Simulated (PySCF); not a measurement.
# What a change does: single-point calculation on CH5B

System: CH5B.
Method of the first run: RKS PBE-D4/def2-TZVPP, density fitting (PySCF 2.14.0).

The geometry comes from this level: PBE0-D4/def2-TZVP. Text and figures count atoms from 1; the logs count them from 0 in places.

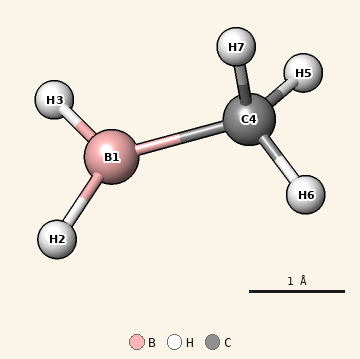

Fig. 1: The structure (ball-and-stick view, seen at a tilt; atoms are numbered from 1 in the order of the input).

## The input, the first run
```python
import json, numpy as np
from pyscf import gto, scf, dft, mp, cc
EV, BOHR = 27.211386245988, 0.529177210903
mol = gto.M(atom="""
B -0.371697 -0.372598 -0.477038
H 0.171088 -0.681748 -1.500127
H -1.564171 -0.251769 -0.485518
C 0.434230 -0.218204 0.835798
H -0.027422 0.418561 1.592531
H 1.486051 0.043494 0.707607
H 0.429206 -1.238711 1.259727
""", basis="def2-tzvpp", charge=0, spin=0, max_memory=7225, verbose=0)
def mean_field(mol, dm=None):
    mf = dft.RKS(mol, xc="pbe").density_fit()
    mf.conv_tol = 1e-9; mf.grids.level = 4
    mf.kernel(dm0=dm)
    if not mf.converged: mf = mf.newton().run(mf.mo_coeff, mf.mo_occ)
    assert mf.converged
    return mf
def d4(mol):
    from pyscf.dispersion.dftd4 import DFTD4Dispersion
    real = gto.M(atom=[(mol.atom_pure_symbol(i), mol.atom_coord(i)) for i in range(7)], unit='B', charge=mol.charge, spin=None, basis='def2-svp', verbose=0)
    r = DFTD4Dispersion(real, xc="pbe", atm=True).get_dispersion(grad=True); return r["energy"], r["gradient"]
def energy_and_gradient(mol, dm=None):
    mf = mean_field(mol, dm); e, g = d4(mol)
    return mf, (mf.e_tot + e) * EV, (mf.nuc_grad_method().kernel()[:7] + g) * EV / BOHR
out = {}
mf = mean_field(mol); e = d4(mol)[0]
out.update(energy=(mf.e_tot + e) * EV, converged=True, dispersion=e * EV)
out['s2'] = mf.spin_square()[0]; out['nelec'] = mol.nelec
print(f"Total energy {out['energy']:.6f} eV, <S^2> {out['s2']:.4f}")
json.dump(out, open("out.json", "w"), default=float)
```

Command:
```bash
OMP_NUM_THREADS=4 python run.py
```

Hardware: 4 threads of AMD EPYC, 163 GiB of memory available, shared host.

## Output (the first run)
```
Total energy -1791.868987 eV, <S^2> 0.0000
```

The input of the second run differs as follows (lines with − go, lines with + come):
```diff
-    mf = dft.RKS(mol, xc="pbe").density_fit()
+    mf = dft.RKS(mol, xc="pbe0").density_fit()
-    r = DFTD4Dispersion(real, xc="pbe", atm=True).get_dispersion(grad=True); return r["energy"], r["gradient"]
+    r = DFTD4Dispersion(real, xc="pbe0", atm=True).get_dispersion(grad=True); return r["energy"], r["gradient"]
```

Predict how the results change.

The total energies belong to different models, so their difference says nothing on which is more stable or more accurate. The functional changes from PBE to PBE0.

## Output (the second run)
```
Total energy -1792.411742 eV, <S^2> 0.0000
```

## The two runs side by side

| quantity | the first run | the second run |
| --- | --- | --- |
| outcome | converged | converged |
| total energy (hartree) | −65.849971 | −65.869917 |
| basis functions | 132 | 132 |
| wall time (shared host) | 4.9 s | 4 s |
